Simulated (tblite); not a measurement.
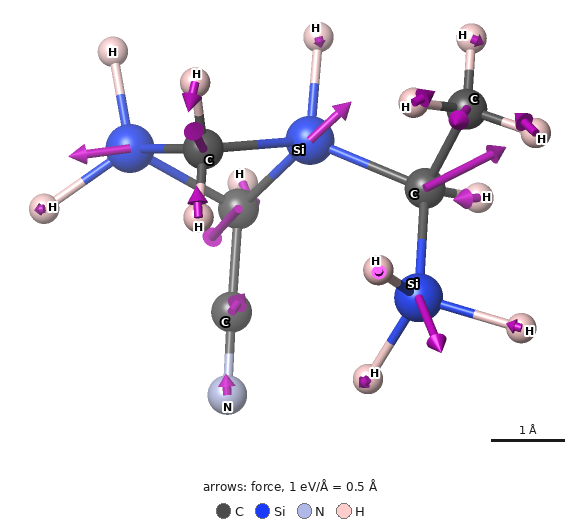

Starting geometry of C$_{5}$H$_{13}$NSi$_{3}$ with the computed forces as purple arrows. Style: ball-and-stick. Shown at a tilt.

Method: GFN2-xTB geometry optimisation, gas phase (tblite). 

**Is this structure relaxed? If not, where do the atoms go?**

It isn't relaxed: the largest force vector, on C atoms, is 2.77 eV/Å. The final displacements have little in common with the starting forces (cosine between the two patterns 0.08). The largest move after the best rigid fit is that of an H atom, 1.84 Å. By element the largest moves are H 1.84 Å, N 1.54 Å, C 0.90 Å, Si 0.79 Å. Near-neighbour distances that change, for instance: C–Si 1.842 → 1.943 Å, C–Si 1.829 → 1.912 Å, C–Si 1.860 → 1.920 Å, C–Si 1.886 → 1.934 Å. Among the angles between lasting bonds that change: H–C–H 114.5° → 106.5°, Si–C–Si 85.0° → 92.9°, C–C–H 115.5° → 108.3°. Among other motions, torsion angles change about C–Si by about 45°, C–Si by about 45°, C–Si by about 40°. Over 160 geometry steps the energy falls by 0.975 eV.

The GFN2-xTB geometry optimisation behind this (22 atoms in its input) needed 3.3 s on one thread of Arm Neoverse N1, with a peak memory of 0.18 GiB. The host was shared, so the time is rough.
